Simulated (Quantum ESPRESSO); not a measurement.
# AlP/GaP(110) interfaces, stepped through the in-plane cubic lattice constant, part 2 of 10

What law, if any, do the results for AlP/GaP(110) interfaces follow against the in-plane cubic lattice constant?

Quantum ESPRESSO 7.5; plane-wave DFT, PBE, GBRV ultrasoft pseudopotentials.

So far. Step 2 (Relaxing cell and ions, 5.43 Å):  The last row is no step: it is a fresh SCF in the final cell with a new plane-wave basis, +0 meV from the row before.

The structure was built from a prototype and need not be the compound's stable phase.

**3. Self-consistent run, 5.43 Å**

A bulk run at that cell gives the reference energy and levels.

m0.first.bulk.in reads:

```
&control
  prefix = 'm0.first.bulk'
  outdir = './out'
  pseudo_dir = './pseudo'
  calculation = 'scf'
  tprnfor = .true.
/
&system
  ibrav = 0
  nat = 4
  ntyp = 2
  ecutwfc = 40
  ecutrho = 200
  occupations = 'smearing'
  smearing = 'fd'
  degauss = 0.002
  nbnd = 12
/
&electrons
  conv_thr = 1e-09
  mixing_beta = 0.4
  electron_maxstep = 120
/
ATOMIC_SPECIES
  Al  26.9815  al_pbe_v1.uspp.F.UPF
  P   30.9738  p_pbe_v1.5.uspp.F.UPF
CELL_PARAMETERS angstrom
  5.43000000000000 0.00000000000000 0.00000000000000
  0.00000000000000 3.83958982200000 0.00000000000000
  0.00000000000000 0.00000000000000 3.93548690400000
ATOMIC_POSITIONS crystal
  Al  -0.001894485600 0.000000000000 0.000000000000
  P   0.251894485600 0.500000000000 0.000000000000
  Al  0.498105519700 0.500000000000 0.500000000000
  P   0.751894480300 0.000000000000 0.500000000000
K_POINTS automatic
  6 8 8 0 0 0
```

The run is started by

```bash
> OMP_NUM_THREADS=1 mpirun -n 4 pw.x -nk 4 -in m0.first.bulk.in > m0.first.bulk.out
```

What it wrote:

```text
[banner, memory and clock lines left out]
Program PWSCF v.7.5 starts
[citation notice left out]

[...]
Message from routine setup:
[...]
bravais-lattice index     =            0
     lattice parameter (alat)  =      10.2612  a.u.
     unit-cell volume          =     553.7066 (a.u.)^3
     number of atoms/cell      =            4
     number of atomic types    =            2
     number of electrons       =        16.00
     number of Kohn-Sham states=           12
     kinetic-energy cutoff     =      40.0000  Ry
     charge density cutoff     =     200.0000  Ry
     scf convergence threshold =      1.0E-09
     mixing beta               =       0.4000
     number of iterations used =            8  plain     mixing
     Exchange-correlation=  SLA  PW   PBX  PBC
                           (   1   4   3   4   0   0   0)

[...]
PseudoPot. # 1 for Al read from file:
     ./pseudo/al_pbe_v1.uspp.F.UPF
     Pseudo is Ultrasoft + core correction, Zval =  3.0
     Generated by new atomic code, or converted to UPF format
     Using radial grid of  893 points,  3 beta functions with:
                l(1) =   0
                l(2) =   1
                l(3) =   2
     Q(r) pseudized with  8 coefficients,  rinner =    0.900   0.900   0.900
                                                       0.900   0.900

     PseudoPot. # 2 for P  read from file:
     ./pseudo/p_pbe_v1.5.uspp.F.UPF
     Pseudo is Ultrasoft + core correction, Zval =  5.0
     Generated by new atomic code, or converted to UPF format
     Using radial grid of  903 points,  6 beta functions with:
                l(1) =   0
                l(2) =   0
                l(3) =   1
                l(4) =   1
                l(5) =   2
                l(6) =   2
     Q(r) pseudized with  8 coefficients,  rinner =    1.300   1.300   1.300
                                                       1.300   1.300

     atomic species   valence    mass     pseudopotential
     Al                3.00    26.98150     Al( 1.00)
     P                 5.00    30.97380     P ( 1.00)

      4 Sym. Ops. (no inversion) found

[...]
number of k points=   100  Fermi-Dirac smearing, width (Ry)=  0.0020

     Number of k-points >= 100: set verbosity='high' to print them.

     Dense  grid:    26479 G-vectors     FFT dimensions: (  48,  36,  36)

     Smooth grid:    18941 G-vectors     FFT dimensions: (  45,  30,  30)

     Initial potential from superposition of free atoms

     starting charge      15.9947, renormalised to      16.0000
     Starting wfcs are   16 randomized atomic wfcs

     per-process dynamical memory:    33.5 Mb

     Self-consistent Calculation

     iteration #  1     ecut=    40.00 Ry     beta= 0.40
     Davidson diagonalization with overlap
     ethr =  1.00E-02,  avg # of iterations =  3.4

     total energy              =     -44.61767099 Ry
     estimated scf accuracy    <       0.18306253 Ry

     iteration #  2     ecut=    40.00 Ry     beta= 0.40
[...]
total energy              =     -44.63191927 Ry
     estimated scf accuracy    <       0.02710083 Ry

     iteration #  3     ecut=    40.00 Ry     beta= 0.40
[...]
total energy              =     -44.63404992 Ry
     estimated scf accuracy    <       0.00428126 Ry

     iteration #  4     ecut=    40.00 Ry     beta= 0.40
[...]
total energy              =     -44.63432598 Ry
     estimated scf accuracy    <       0.00002504 Ry

     iteration #  5     ecut=    40.00 Ry     beta= 0.40
[...]
total energy              =     -44.63439771 Ry
     estimated scf accuracy    <       0.00000660 Ry

     iteration #  6     ecut=    40.00 Ry     beta= 0.40
[...]
total energy              =     -44.63439870 Ry
     estimated scf accuracy    <       0.00000081 Ry

     iteration #  7     ecut=    40.00 Ry     beta= 0.40
[...]
total energy              =     -44.63439896 Ry
     estimated scf accuracy    <       0.00000027 Ry

     iteration #  8     ecut=    40.00 Ry     beta= 0.40
[...]
total energy              =     -44.63439900 Ry
     estimated scf accuracy    <          8.9E-09 Ry

     iteration #  9     ecut=    40.00 Ry     beta= 0.40
[...]
total energy              =     -44.63439901 Ry
     estimated scf accuracy    <          2.1E-09 Ry

     iteration # 10     ecut=    40.00 Ry     beta= 0.40
[...]
End of self-consistent calculation

     Number of k-points >= 100: set verbosity='high' to print the bands.

     the Fermi energy is     5.7464 ev

!    total energy              =     -44.63439902 Ry
     estimated scf accuracy    <          3.4E-10 Ry
     smearing contrib. (-TS)   =      -0.00000000 Ry
     internal energy E=F+TS    =     -44.63439902 Ry

     The total energy is F=E-TS. E is the sum of the following terms:
     one-electron contribution =       6.90125915 Ry
     hartree contribution      =       3.73152954 Ry
     xc contribution           =     -20.48018142 Ry
     ewald contribution        =     -34.78700628 Ry

     convergence has been achieved in  10 iterations

     Forces acting on atoms (cartesian axes, Ry/au):

     atom    1 type  1   force =     0.00000058    0.00000000    0.00000000
     atom    2 type  2   force =    -0.00000048    0.00000000    0.00000000
     atom    3 type  1   force =     0.00000039    0.00000000    0.00000000
     atom    4 type  2   force =    -0.00000049    0.00000000    0.00000000

     Total force =     0.000001     Total SCF correction =     0.000005
     SCF correction compared to forces is large: reduce conv_thr to get better values

[...]
```

It took 12 s on 4 MPI ranks of Arm Neoverse V2, shared host; peak memory 0.34 GiB.

Numbers from this step:

```
free energy                          : -607.2819 eV
Fermi energy                         : 5.746 eV
valence top, on the run's zero       : 5.020 eV
conduction bottom, on the run's zero : 6.457 eV
gap by band count                    : 1.437 eV
```

**4. Potential by pp.x, 5.43 Å**

plot_num = 11 writes the bare and Hartree potential, from which vacuum levels or, in a crystal, the mean potential are read.

m0.first.bulk.pot.in reads:

```
&inputpp
  prefix = 'm0.first.bulk'
  outdir = './out'
  filplot = 'm0.first.bulk.pot.dat'
  plot_num = 11
/
```

The run is started by

```bash
> OMP_NUM_THREADS=1 mpirun -n 4 pp.x -in m0.first.bulk.pot.in > m0.first.bulk.pot.out
```

What it wrote:

```text
[banner, memory and clock lines left out]
Program POST-PROC v.7.5 starts

          URL

     ./out/m0.first.bulk.save/

     IMPORTANT: XC functional enforced from input :
     Exchange-correlation= PBE
                           (   1   4   3   4   0   0   0)
     Any further DFT definition will be discarded
     Please, verify this is what you really want

     Calling punch_plot, plot_num =  11
     Writing data to file  m0.first.bulk.pot.dat
     Message from routine chdens:
     namelist plot not found or invalid, exiting
```

Wall time 0.75 s (4 MPI ranks); peak memory 0.09 GiB; 2.7 s of CPU time.

Electrostatic potential energy of an electron; zero at the highest filled level of the SCF mesh. Table of potential energy, planar mean by z:

| z (Å) | potential energy, planar mean (eV) |
| --- | --- |
| 0.00 | -8.82 |
| 0.33 | -6.17 |
| 0.55 | -2.84 |
| 0.87 | 0.292 |
| 1.20 | -0.331 |
| 1.42 | -2.84 |
| 1.75 | -7.56 |
| 2.08 | -8.49 |
| 2.41 | -4.52 |
| 2.62 | -1.39 |
| 2.95 | 0.491 |
| 3.28 | -1.39 |
| 3.50 | -4.52 |
| 3.83 | -8.49 |

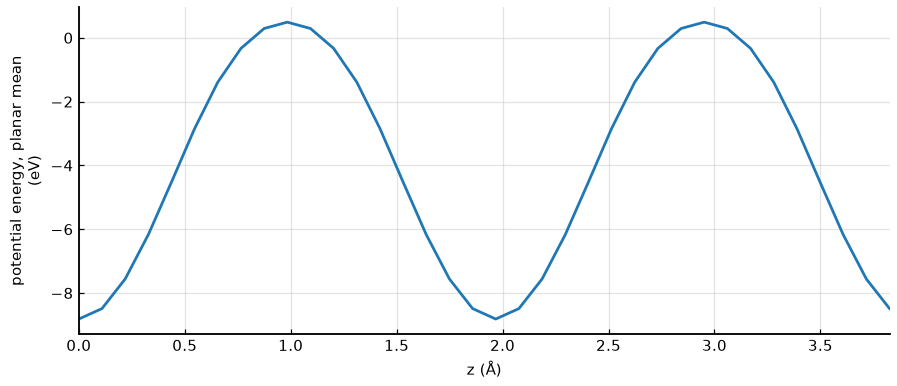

Potential energy, planar mean against z.

(Continued in part 3 of 10.)

[Logs are printed without paths, hosts, clocks, repeated set-up lines and the standing remarks that a program may print on its own settings, such as how far it seeks lower states.]

[Hosts, paths, dates, database ids (printed as entryN), source tags and the programs' standing remarks are cut or masked in the printed files.]

[Maps of the electrostatic potential energy from the unnamed code leave out the sawtooth potential of an applied field or a dipole correction, so their vacuum need not be flat; planar profiles and work functions include it.]
